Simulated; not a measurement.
## Molecular dynamics of BHF2 (part 1 of 3)

BHF2, computed with RKS B3LYP/def2-TZVP.

It belongs to a series of runs on one base structure; here: dynamics from the highest image of the converged band. Figures and captions count atoms from 1; the log counts them from 0 in places.

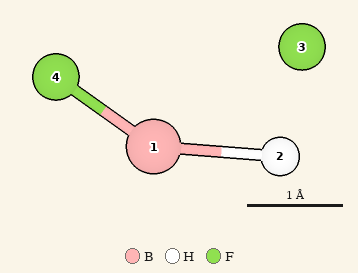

The input geometry (ball-and-stick view, seen on its broad side; atoms are numbered from 1 in the order of the input).

**Input**
```yaml
crystal:
  periodic: [false, false, false]
  atoms:
    - { symbol: B, position_ang: [-0.328052, 6.1e-05, 0.333717] }
    - { symbol: H, position_ang: [0.829236, 7.2e-05, 1.013466] }
    - { symbol: F, position_ang: [1.552466, -9.0e-05, 0.078264] }
    - { symbol: F, position_ang: [-0.929951, -4.3e-05, -0.776647] }
basis:
  gaussian: { orbitals: def2-TZVP }
hamiltonian:
  xc: b3lyp
md:
  timestep: 0.5
  n_steps: 200
  ensemble: nve
  temperature: 300.0
  initial_velocities: maxwell_boltzmann
  seed: 7328
```

Hardware: 2 threads of Arm Neoverse V2, 24 GiB of memory available, shared host.

Run as:
```bash
dft run input.yaml --threads 2 --pin off --max-ram 3072MiB --backend cpu --events-out ev --progress --plain --runs-dir out
```

**The program's output**
```
Engine: dft, aarch64-unknown-linux-gnu
Functional definition: B3LYP
  parameter a0 = 0.2
  parameter ax = 0.72
  parameter ac = 0.81
  exchange = (1 - a0 - ax)*slater_x + ax*b88_x + a0*exact_x
  correlation = (1 - ac)*vwn_rpa_c + ac*lyp_c
525 factors; their error is unknown
mean field evaluation 1: about -6124.8692 eV, gradient 4.4e1 eV
mean field evaluation 2: about -6108.4695 eV, gradient 1.1e2 eV
mean field evaluation 4: about -6127.6798 eV, gradient 6.5e0 eV
mean field evaluation 8: about -6127.7572 eV, gradient 1.8e-1 eV
mean field evaluation 16: about -6127.7572 eV, gradient 6.6e-6 eV
mean field -6127.75720338 eV, -225.1909236810 hartree, gradient 6.6e-6 eV, S^2 0.000000; 0 other end points of the search recorded, 0 dependent functions left out
the calculation of the forces begins
reference -6127.75738785 eV, -225.1909304604 hartree; 12, 12 occupied and 87, 87 virtual orbitals, 525 factors
md step     0: t =     0.00 fs  T =   300.0 K  F+E_penalty+E_count = -6127.75720338 eV  E_kin = 0.077556 eV  conserved = -6127.67964738 eV  (28 SCF iters)
these checks for a lower state are left out or cut short: starts, cluster_reference, orbital_swaps, neighbouring_geometries, increment
525 factors; their error is unknown
mean field -6127.75705712 eV, -225.1909183061 hartree, gradient 1.1e-5 eV, S^2 0.000000; 0 other end points of the search recorded, 0 dependent functions left out
the calculation of the forces begins
reference -6127.75724161 eV, -225.1909250859 hartree; 12, 12 occupied and 87, 87 virtual orbitals, 525 factors
md step     1: t =     0.50 fs  T =   299.5 K  F+E_penalty+E_count = -6127.75705712 eV  E_kin = 0.077416 eV  conserved = -6127.67964068 eV  (32 SCF iters)
[... from here on the SCF iterations and repeated set-up lines of each step are left out, up to the last step ...]
md step     2: t =     1.00 fs  T =   298.2 K  F+E_penalty+E_count = -6127.75671497 eV  E_kin = 0.077089 eV  conserved = -6127.67962550 eV  (32 SCF iters)
md step     3: t =     1.50 fs  T =   297.1 K  F+E_penalty+E_count = -6127.75641025 eV  E_kin = 0.076808 eV  conserved = -6127.67960264 eV  (32 SCF iters)
md step     4: t =     2.00 fs  T =   297.6 K  F+E_penalty+E_count = -6127.75649833 eV  E_kin = 0.076925 eV  conserved = -6127.67957329 eV  (32 SCF iters)
md step     5: t =     2.50 fs  T =   301.3 K  F+E_penalty+E_count = -6127.75743712 eV  E_kin = 0.077898 eV  conserved = -6127.67953885 eV  (32 SCF iters)
md step     6: t =     3.00 fs  T =   310.5 K  F+E_penalty+E_count = -6127.75976537 eV  E_kin = 0.080265 eV  conserved = -6127.67950040 eV  (32 SCF iters)
md step     7: t =     3.50 fs  T =   327.4 K  F+E_penalty+E_count = -6127.76408612 eV  E_kin = 0.084628 eV  conserved = -6127.67945820 eV  (32 SCF iters)
md step     8: t =     4.00 fs  T =   354.5 K  F+E_penalty+E_count = -6127.77106294 eV  E_kin = 0.091652 eV  conserved = -6127.67941133 eV  (32 SCF iters)
md step     9: t =     4.50 fs  T =   394.9 K  F+E_penalty+E_count = -6127.78143575 eV  E_kin = 0.102078 eV  conserved = -6127.67935736 eV  (32 SCF iters)
md step    10: t =     5.00 fs  T =   451.7 K  F+E_penalty+E_count = -6127.79606097 eV  E_kin = 0.116769 eV  conserved = -6127.67929238 eV  (32 SCF iters)
md step    11: t =     5.50 fs  T =   529.0 K  F+E_penalty+E_count = -6127.81597620 eV  E_kin = 0.136765 eV  conserved = -6127.67921138 eV  (32 SCF iters)
md step    12: t =     6.00 fs  T =   632.0 K  F+E_penalty+E_count = -6127.84248441 eV  E_kin = 0.163375 eV  conserved = -6127.67910905 eV  (32 SCF iters)
md step    13: t =     6.50 fs  T =   766.9 K  F+E_penalty+E_count = -6127.87724582 eV  E_kin = 0.198265 eV  conserved = -6127.67898101 eV  (32 SCF iters)
md step    14: t =     7.00 fs  T =   942.0 K  F+E_penalty+E_count = -6127.92235958 eV  E_kin = 0.243534 eV  conserved = -6127.67882550 eV  (31 SCF iters)
md step    15: t =     7.50 fs  T =  1167.3 K  F+E_penalty+E_count = -6127.98041067 eV  E_kin = 0.301765 eV  conserved = -6127.67864520 eV  (31 SCF iters)
md step    16: t =     8.00 fs  T =  1454.4 K  F+E_penalty+E_count = -6128.05445333 eV  E_kin = 0.376004 eV  conserved = -6127.67844959 eV  (31 SCF iters)
md step    17: t =     8.50 fs  T =  1816.7 K  F+E_penalty+E_count = -6128.14789726 eV  E_kin = 0.469641 eV  conserved = -6127.67825674 eV  (26 SCF iters)
md step    18: t =     9.00 fs  T =  2267.4 K  F+E_penalty+E_count = -6128.26426750 eV  E_kin = 0.586173 eV  conserved = -6127.67809425 eV  (30 SCF iters)
md step    19: t =     9.50 fs  T =  2819.2 K  F+E_penalty+E_count = -6128.40682291 eV  E_kin = 0.728824 eV  conserved = -6127.67799924 eV  (31 SCF iters)
md step    20: t =    10.00 fs  T =  3481.4 K  F+E_penalty+E_count = -6128.57802994 eV  E_kin = 0.900012 eV  conserved = -6127.67801744 eV  (30 SCF iters)
md step    21: t =    10.50 fs  T =  4257.8 K  F+E_penalty+E_count = -6128.77891537 eV  E_kin = 1.100719 eV  conserved = -6127.67819593 eV  (30 SCF iters)
md step    22: t =    11.00 fs  T =  5143.9 K  F+E_penalty+E_count = -6129.00838265 eV  E_kin = 1.329803 eV  conserved = -6127.67857945 eV  (30 SCF iters)
md step    23: t =    11.50 fs  T =  6124.8 K  F+E_penalty+E_count = -6129.26258487 eV  E_kin = 1.583391 eV  conserved = -6127.67919381 eV  (30 SCF iters)
md step    24: t =    12.00 fs  T =  7173.7 K  F+E_penalty+E_count = -6129.53456304 eV  E_kin = 1.854532 eV  conserved = -6127.68003067 eV  (30 SCF iters)
md step    25: t =    12.50 fs  T =  8252.2 K  F+E_penalty+E_count = -6129.81438181 eV  E_kin = 2.133350 eV  conserved = -6127.68103182 eV  (30 SCF iters)
md step    26: t =    13.00 fs  T =  9313.9 K  F+E_penalty+E_count = -6130.08993608 eV  E_kin = 2.407840 eV  conserved = -6127.68209642 eV  (29 SCF iters)
md step    27: t =    13.50 fs  T = 10309.7 K  F+E_penalty+E_count = -6130.34835163 eV  E_kin = 2.665253 eV  conserved = -6127.68309826 eV  (29 SCF iters)
md step    28: t =    14.00 fs  T = 11193.6 K  F+E_penalty+E_count = -6130.57769314 eV  E_kin = 2.893776 eV  conserved = -6127.68391716 eV  (29 SCF iters)
md step    29: t =    14.50 fs  T = 11929.8 K  F+E_penalty+E_count = -6130.76854865 eV  E_kin = 3.084079 eV  conserved = -6127.68446940 eV  (29 SCF iters)
md step    30: t =    15.00 fs  T = 12495.5 K  F+E_penalty+E_count = -6130.91506318 eV  E_kin = 3.230333 eV  conserved = -6127.68473037 eV  (30 SCF iters)
md step    31: t =    15.50 fs  T = 12882.6 K  F+E_penalty+E_count = -6131.01515972 eV  E_kin = 3.330422 eV  conserved = -6127.68473761 eV  (30 SCF iters)
md step    32: t =    16.00 fs  T = 13095.2 K  F+E_penalty+E_count = -6131.06995310 eV  E_kin = 3.385378 eV  conserved = -6127.68457503 eV  (29 SCF iters)
md step    33: t =    16.50 fs  T = 13145.1 K  F+E_penalty+E_count = -6131.08260285 eV  E_kin = 3.398260 eV  conserved = -6127.68434294 eV  (29 SCF iters)
md step    34: t =    17.00 fs  T = 13046.8 K  F+E_penalty+E_count = -6131.05699176 eV  E_kin = 3.372858 eV  conserved = -6127.68413349 eV  (29 SCF iters)
md step    35: t =    17.50 fs  T = 12813.5 K  F+E_penalty+E_count = -6130.99656545 eV  E_kin = 3.312553 eV  conserved = -6127.68401262 eV  (25 SCF iters)
md step    36: t =    18.00 fs  T = 12453.8 K  F+E_penalty+E_count = -6130.90356780 eV  E_kin = 3.219561 eV  conserved = -6127.68400651 eV  (30 SCF iters)
md step    37: t =    18.50 fs  T = 11970.9 K  F+E_penalty+E_count = -6130.77882554 eV  E_kin = 3.094725 eV  conserved = -6127.68410021 eV  (29 SCF iters)
md step    38: t =    19.00 fs  T = 11364.2 K  F+E_penalty+E_count = -6130.62210231 eV  E_kin = 2.937861 eV  conserved = -6127.68424112 eV  (30 SCF iters)
md step    39: t =    19.50 fs  T = 10632.4 K  F+E_penalty+E_count = -6130.43301659 eV  E_kin = 2.748691 eV  conserved = -6127.68432577 eV  (30 SCF iters)
md step    40: t =    20.00 fs  T =  9780.3 K  F+E_penalty+E_count = -6130.21262078 eV  E_kin = 2.528411 eV  conserved = -6127.68421021 eV  (29 SCF iters)
md step    41: t =    20.50 fs  T =  8826.2 K  F+E_penalty+E_count = -6129.96548782 eV  E_kin = 2.281745 eV  conserved = -6127.68374304 eV  (29 SCF iters)
md step    42: t =    21.00 fs  T =  7810.0 K  F+E_penalty+E_count = -6129.70185573 eV  E_kin = 2.019053 eV  conserved = -6127.68280232 eV  (30 SCF iters)
md step    43: t =    21.50 fs  T =  6799.5 K  F+E_penalty+E_count = -6129.43917882 eV  E_kin = 1.757805 eV  conserved = -6127.68137413 eV  (30 SCF iters)
md step    44: t =    22.00 fs  T =  5888.7 K  F+E_penalty+E_count = -6129.20198920 eV  E_kin = 1.522354 eV  conserved = -6127.67963548 eV  (30 SCF iters)
md step    45: t =    22.50 fs  T =  5187.1 K  F+E_penalty+E_count = -6129.01895808 eV  E_kin = 1.340981 eV  conserved = -6127.67797717 eV  (30 SCF iters)
md step    46: t =    23.00 fs  T =  4796.4 K  F+E_penalty+E_count = -6128.91690183 eV  E_kin = 1.239971 eV  conserved = -6127.67693133 eV  (30 SCF iters)
md step    47: t =    23.50 fs  T =  4780.7 K  F+E_penalty+E_count = -6128.91289646 eV  E_kin = 1.235894 eV  conserved = -6127.67700209 eV  (30 SCF iters)
md step    48: t =    24.00 fs  T =  5138.9 K  F+E_penalty+E_count = -6129.00699459 eV  E_kin = 1.328507 eV  conserved = -6127.67848732 eV  (30 SCF iters)
md step    49: t =    24.50 fs  T =  5789.7 K  F+E_penalty+E_count = -6129.17815090 eV  E_kin = 1.496749 eV  conserved = -6127.68140189 eV  (30 SCF iters)
md step    50: t =    25.00 fs  T =  6572.8 K  F+E_penalty+E_count = -6129.38467042 eV  E_kin = 1.699189 eV  conserved = -6127.68548128 eV  (30 SCF iters)
md step    51: t =    25.50 fs  T =  7270.0 K  F+E_penalty+E_count = -6129.56950593 eV  E_kin = 1.879441 eV  conserved = -6127.69006539 eV  (29 SCF iters)
md step    52: t =    26.00 fs  T =  7655.7 K  F+E_penalty+E_count = -6129.67267324 eV  E_kin = 1.979156 eV  conserved = -6127.69351761 eV  (25 SCF iters)
md step    53: t =    26.50 fs  T =  7606.2 K  F+E_penalty+E_count = -6129.65878412 eV  E_kin = 1.966346 eV  conserved = -6127.69243767 eV  (30 SCF iters)
md step    54: t =    27.00 fs  T =  7285.8 K  F+E_penalty+E_count = -6129.56673862 eV  E_kin = 1.883518 eV  conserved = -6127.68322020 eV  (30 SCF iters)
md step    55: t =    27.50 fs  T =  7271.1 K  F+E_penalty+E_count = -6129.54958333 eV  E_kin = 1.879730 eV  conserved = -6127.66985372 eV  (30 SCF iters)
md step    56: t =    28.00 fs  T =  8245.7 K  F+E_penalty+E_count = -6129.79952734 eV  E_kin = 2.131683 eV  conserved = -6127.66784412 eV  (28 SCF iters)
md step    57: t =    28.50 fs  T = 10270.4 K  F+E_penalty+E_count = -6130.33847894 eV  E_kin = 2.655108 eV  conserved = -6127.68337104 eV  (27 SCF iters)
md step    58: t =    29.00 fs  T = 12557.2 K  F+E_penalty+E_count = -6130.94659690 eV  E_kin = 3.246284 eV  conserved = -6127.70031301 eV  (29 SCF iters)
md step    59: t =    29.50 fs  T = 14177.1 K  F+E_penalty+E_count = -6131.37064834 eV  E_kin = 3.665063 eV  conserved = -6127.70558549 eV  (28 SCF iters)
md step    60: t =    30.00 fs  T = 14723.8 K  F+E_penalty+E_count = -6131.50785298 eV  E_kin = 3.806392 eV  conserved = -6127.70146147 eV  (28 SCF iters)
md step    61: t =    30.50 fs  T = 14304.4 K  F+E_penalty+E_count = -6131.39242724 eV  E_kin = 3.697964 eV  conserved = -6127.69446364 eV  (29 SCF iters)
md step    62: t =    31.00 fs  T = 13235.4 K  F+E_penalty+E_count = -6131.10984012 eV  E_kin = 3.421615 eV  conserved = -6127.68822559 eV  (29 SCF iters)
md step    63: t =    31.50 fs  T = 11830.7 K  F+E_penalty+E_count = -6130.74216947 eV  E_kin = 3.058467 eV  conserved = -6127.68370261 eV  (29 SCF iters)
md step    64: t =    32.00 fs  T = 10327.8 K  F+E_penalty+E_count = -6130.35069852 eV  E_kin = 2.669935 eV  conserved = -6127.68076351 eV  (29 SCF iters)
md step    65: t =    32.50 fs  T =  8883.8 K  F+E_penalty+E_count = -6129.97566597 eV  E_kin = 2.296630 eV  conserved = -6127.67903615 eV  (30 SCF iters)
md step    66: t =    33.00 fs  T =  7591.2 K  F+E_penalty+E_count = -6129.64063581 eV  E_kin = 1.962465 eV  conserved = -6127.67817107 eV  (30 SCF iters)
md step    67: t =    33.50 fs  T =  6495.3 K  F+E_penalty+E_count = -6129.35705143 eV  E_kin = 1.679158 eV  conserved = -6127.67789305 eV  (30 SCF iters)
md step    68: t =    34.00 fs  T =  5608.9 K  F+E_penalty+E_count = -6129.12800283 eV  E_kin = 1.450019 eV  conserved = -6127.67798370 eV  (30 SCF iters)
md step    69: t =    34.50 fs  T =  4924.2 K  F+E_penalty+E_count = -6128.95127992 eV  E_kin = 1.273010 eV  conserved = -6127.67827013 eV  (29 SCF iters)
md step    70: t =    35.00 fs  T =  4422.2 K  F+E_penalty+E_count = -6128.82184677 eV  E_kin = 1.143229 eV  conserved = -6127.67861809 eV  (26 SCF iters)
md step    71: t =    35.50 fs  T =  4080.4 K  F+E_penalty+E_count = -6128.73379418 eV  E_kin = 1.054862 eV  conserved = -6127.67893186 eV  (30 SCF iters)
md step    72: t =    36.00 fs  T =  3878.2 K  F+E_penalty+E_count = -6128.68175544 eV  E_kin = 1.002602 eV  conserved = -6127.67915364 eV  (30 SCF iters)
md step    73: t =    36.50 fs  T =  3800.6 K  F+E_penalty+E_count = -6128.66178078 eV  E_kin = 0.982522 eV  conserved = -6127.67925880 eV  (30 SCF iters)
md step    74: t =    37.00 fs  T =  3839.1 K  F+E_penalty+E_count = -6128.67172845 eV  E_kin = 0.992480 eV  conserved = -6127.67924836 eV  (30 SCF iters)
md step    75: t =    37.50 fs  T =  3992.5 K  F+E_penalty+E_count = -6128.71127695 eV  E_kin = 1.032136 eV  conserved = -6127.67914079 eV  (30 SCF iters)
md step    76: t =    38.00 fs  T =  4265.5 K  F+E_penalty+E_count = -6128.78167096 eV  E_kin = 1.102704 eV  conserved = -6127.67896659 eV  (30 SCF iters)
md step    77: t =    38.50 fs  T =  4667.0 K  F+E_penalty+E_count = -6128.88528215 eV  E_kin = 1.206515 eV  conserved = -6127.67876676 eV  (30 SCF iters)
md step    78: t =    39.00 fs  T =  5208.2 K  F+E_penalty+E_count = -6129.02501451 eV  E_kin = 1.346419 eV  conserved = -6127.67859574 eV  (30 SCF iters)
md step    79: t =    39.50 fs  T =  5898.9 K  F+E_penalty+E_count = -6129.20351403 eV  E_kin = 1.524982 eV  conserved = -6127.67853175 eV  (30 SCF iters)
md step    80: t =    40.00 fs  T =  6743.5 K  F+E_penalty+E_count = -6129.42203331 eV  E_kin = 1.743333 eV  conserved = -6127.67870068 eV  (30 SCF iters)
md step    81: t =    40.50 fs  T =  7733.7 K  F+E_penalty+E_count = -6129.67863569 eV  E_kin = 1.999324 eV  conserved = -6127.67931206 eV  (29 SCF iters)
md step    82: t =    41.00 fs  T =  8837.0 K  F+E_penalty+E_count = -6129.96525102 eV  E_kin = 2.284538 eV  conserved = -6127.68071333 eV  (29 SCF iters)
md step    83: t =    41.50 fs  T =  9977.8 K  F+E_penalty+E_count = -6130.26290384 eV  E_kin = 2.579461 eV  conserved = -6127.68344332 eV  (29 SCF iters)
md step    84: t =    42.00 fs  T = 11010.5 K  F+E_penalty+E_count = -6130.53461972 eV  E_kin = 2.846429 eV  conserved = -6127.68819086 eV  (29 SCF iters)
md step    85: t =    42.50 fs  T = 11689.4 K  F+E_penalty+E_count = -6130.71729658 eV  E_kin = 3.021953 eV  conserved = -6127.69534402 eV  (29 SCF iters)
md step    86: t =    43.00 fs  T = 11670.1 K  F+E_penalty+E_count = -6130.72038790 eV  E_kin = 3.016948 eV  conserved = -6127.70343974 eV  (30 SCF iters)
md step    87: t =    43.50 fs  T = 10632.9 K  F+E_penalty+E_count = -6130.45498168 eV  E_kin = 2.748825 eV  conserved = -6127.70615659 eV  (30 SCF iters)
md step    88: t =    44.00 fs  T =  8656.4 K  F+E_penalty+E_count = -6129.93058482 eV  E_kin = 2.237852 eV  conserved = -6127.69273284 eV  (25 SCF iters)
md step    89: t =    44.50 fs  T =  6667.2 K  F+E_penalty+E_count = -6129.38916460 eV  E_kin = 1.723615 eV  conserved = -6127.66555006 eV  (31 SCF iters)
md step    90: t =    45.00 fs  T =  6080.5 K  F+E_penalty+E_count = -6129.22844995 eV  E_kin = 1.571938 eV  conserved = -6127.65651213 eV  (31 SCF iters)
md step    91: t =    45.50 fs  T =  7324.4 K  F+E_penalty+E_count = -6129.57290147 eV  E_kin = 1.893504 eV  conserved = -6127.67939752 eV  (30 SCF iters)
md step    92: t =    46.00 fs  T =  9287.6 K  F+E_penalty+E_count = -6130.10351140 eV  E_kin = 2.401026 eV  conserved = -6127.70248589 eV  (30 SCF iters)
md step    93: t =    46.50 fs  T = 10642.9 K  F+E_penalty+E_count = -6130.45858803 eV  E_kin = 2.751393 eV  conserved = -6127.70719515 eV  (30 SCF iters)
md step    94: t =    47.00 fs  T = 10896.0 K  F+E_penalty+E_count = -6130.51770577 eV  E_kin = 2.816829 eV  conserved = -6127.70087720 eV  (30 SCF iters)
md step    95: t =    47.50 fs  T = 10224.0 K  F+E_penalty+E_count = -6130.33575400 eV  E_kin = 2.643113 eV  conserved = -6127.69264146 eV  (31 SCF iters)
md step    96: t =    48.00 fs  T =  9011.3 K  F+E_penalty+E_count = -6130.01550955 eV  E_kin = 2.329606 eV  conserved = -6127.68590361 eV  (30 SCF iters)
md step    97: t =    48.50 fs  T =  7613.7 K  F+E_penalty+E_count = -6129.64930084 eV  E_kin = 1.968281 eV  conserved = -6127.68101999 eV  (30 SCF iters)
md step    98: t =    49.00 fs  T =  6303.3 K  F+E_penalty+E_count = -6129.30718838 eV  E_kin = 1.629518 eV  conserved = -6127.67767086 eV  (30 SCF iters)
md step    99: t =    49.50 fs  T =  5271.0 K  F+E_penalty+E_count = -6129.03833678 eV  E_kin = 1.362666 eV  conserved = -6127.67567095 eV  (29 SCF iters)
md step   100: t =    50.00 fs  T =  4631.5 K  F+E_penalty+E_count = -6128.87232544 eV  E_kin = 1.197342 eV  conserved = -6127.67498374 eV  (29 SCF iters)
md step   101: t =    50.50 fs  T =  4423.9 K  F+E_penalty+E_count = -6128.81916982 eV  E_kin = 1.143656 eV  conserved = -6127.67551415 eV  (30 SCF iters)
md step   102: t =    51.00 fs  T =  4617.0 K  F+E_penalty+E_count = -6128.87054832 eV  E_kin = 1.193576 eV  conserved = -6127.67697221 eV  (30 SCF iters)
md step   103: t =    51.50 fs  T =  5125.7 K  F+E_penalty+E_count = -6129.00399876 eV  E_kin = 1.325098 eV  conserved = -6127.67890103 eV  (30 SCF iters)
md step   104: t =    52.00 fs  T =  5836.3 K  F+E_penalty+E_count = -6129.18961459 eV  E_kin = 1.508789 eV  conserved = -6127.68082565 eV  (30 SCF iters)
md step   105: t =    52.50 fs  T =  6633.0 K  F+E_penalty+E_count = -6129.39714672 eV  E_kin = 1.714754 eV  conserved = -6127.68239272 eV  (26 SCF iters)
md step   106: t =    53.00 fs  T =  7419.3 K  F+E_penalty+E_count = -6129.60146444 eV  E_kin = 1.918039 eV  conserved = -6127.68342584 eV  (29 SCF iters)
md step   107: t =    53.50 fs  T =  8129.3 K  F+E_penalty+E_count = -6129.78548604 eV  E_kin = 2.101588 eV  conserved = -6127.68389836 eV  (29 SCF iters)
md step   108: t =    54.00 fs  T =  8730.6 K  F+E_penalty+E_count = -6129.94088862 eV  E_kin = 2.257022 eV  conserved = -6127.68386655 eV  (29 SCF iters)
md step   109: t =    54.50 fs  T =  9222.1 K  F+E_penalty+E_count = -6130.06750418 eV  E_kin = 2.384093 eV  conserved = -6127.68341137 eV  (28 SCF iters)
```

Timing: the B3LYP/def2-TZVP dynamics run behind this (4 atoms in its input) took 2.2 min on 2 threads of Arm Neoverse V2. The machine was shared, and the program was a development build.
